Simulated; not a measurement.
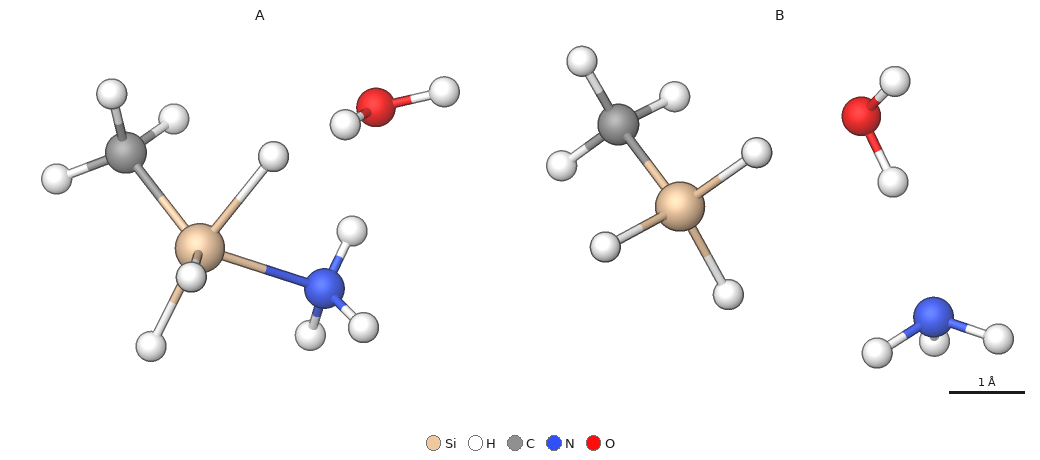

Two geometries of CH11NOSi (started from a transition state, displaced along its imaginary mode), drawn at one scale. One is the start of a relaxation, the other its converged end. Style: ball-and-stick. Shown face on.

Level of theory: RKS PBE0-D4/def2-TZVP. Set-up: force threshold 0.005 eV/Å; at most 200 steps.

> Which one is relaxed?

Structure B is the relaxed one. The energy falls by 2.283 eV in 93 accepted moves (107 points after the start). Largest force component: 7 eV/Å at the start, 0.0023 eV/Å at the end. The line search rejected the trial steps at points 20, 22, 35, 39, 40, 43, 49, 51 and more of the run, counted from 0. The forces were under the threshold at step 69 (counted from 0), but the run went on from there. The largest move after the best rigid fit is that of an H atom, 2.23 Å. By element the largest moves are H 2.23 Å, N 1.37 Å, Si 1.01 Å, C 0.59 Å, O 0.55 Å. Near-neighbour distances that change, for instance: N–Si 1.945 → 4.238 Å, H–Si 1.691 → 1.487 Å, H–N 0.893 → 1.012 Å, H–Si 1.586 → 1.490 Å. Bonds break, among them: N–Si (1.94 → 4.24 Å). Among the angles between lasting bonds that change: H–Si–H 168.5° → 108.3°, H–Si–H 83.1° → 107.1°, H–Si–C 88.9° → 112.5°. Cost: 2.7 min on 8 threads of Arm Neoverse V1 (shared host).
